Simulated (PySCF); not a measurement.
**C$_{5}$H$_{11}$ClO$_{3}$Si: density, localisation and related maps**

Input file:

```
{"job": {"kind": "nmr", "xc": "PBE0", "basis": "pcSseg-1"}, "charge": 0, "multiplicity": 1}
C     -3.152429    -0.040647    -0.761020
C     -2.233582    -0.223503     0.441993
O     -0.966499    -0.779502     0.094328
C     -0.039381     0.120369    -0.403820
C      1.149792    -0.708896    -0.915835
O      2.310780     0.048559    -1.083146
C      3.005805     0.297296     0.139744
Si     1.745877     0.982420     1.407826
Cl     2.042863     2.878482     1.941868
O      0.350057     1.034936     0.584576
H     -4.129840     0.290242    -0.421026
H     -3.261396    -0.983337    -1.291237
H     -2.756129     0.701989    -1.449423
H     -2.084372     0.728010     0.964174
H     -2.664893    -0.946670     1.138125
H     -0.455561     0.735350    -1.217740
H      1.307410    -1.531511    -0.205241
H      0.893798    -1.125079    -1.891803
H      3.798736     0.997785    -0.125686
H      3.482925    -0.634199     0.473897
H      1.647120     0.115890     2.578976
```

Command:

```sh
OMP_NUM_THREADS=1 python probes_run.py task.json out
```

Geometry: GFN2-xTB.

Theory: PBE0/pcSseg-1, SCF density, gas phase, non-relativistic in PySCF.

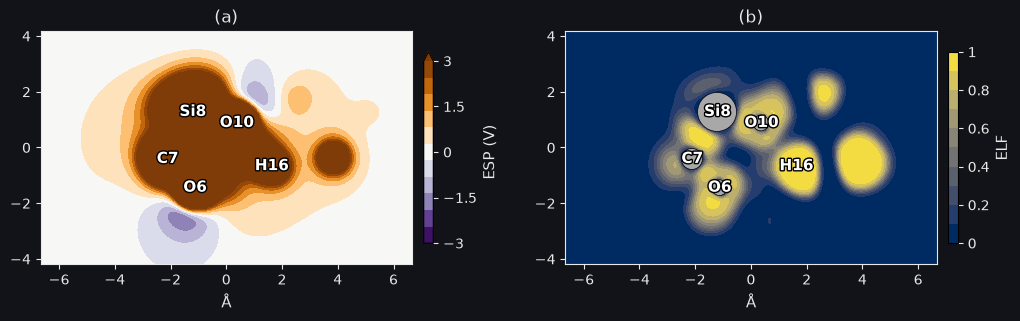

Figure 1. (a) electrostatic potential; (b) ELF on the plane of atoms C7, Si8 and O10. Grey discs cover the atomic cores in the ELF map.

### What do the fields say about this system?

- Atoms in the plane: O, C, Si and H.
- Si–O (1.62 Å): the ELF peaks at about 0.85 between the atoms, as expected for a short, strongly polar bond.
- C–Si (1.91 Å): the ELF peaks at about 1 between the atoms, as expected for localised, covalent bonding.
- C–O (1.43 Å): the ELF peaks at about 0.90 between the atoms: a polar covalent bond.
- The ELF also peaks beside O6 and O10, away from the bonds: lone-pair regions.
- In this plane, outside the dense part of the molecule, the potential is most negative (−1.8 V) near O6.

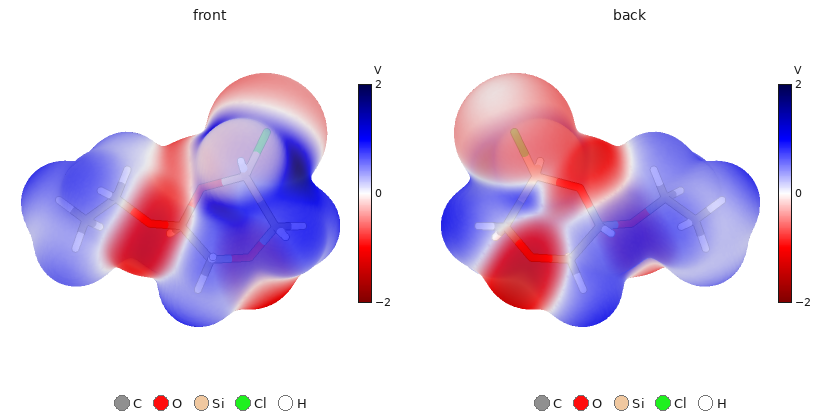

Figure 2. The electrostatic potential painted on the density surface at 0.002 e/bohr³, seen from the front and from behind; red is negative and blue positive.

### Describe the electrostatic potential map.

The most negative region (about −1.4 V) lies over O6, the most positive (about +1.6 V) over Si8. O6 is a likely acceptor of a hydrogen bond.

### How polar is the molecule by this calculation?

Its dipole moment is 1.49 D.

Time and hardware: the PBE0/pcSseg-1 NMR shielding run behind this (21 atoms in its input) took 62 s on one thread of Intel Xeon 6975P-C, with a peak memory of 1.1 GiB. The host was shared with other jobs.
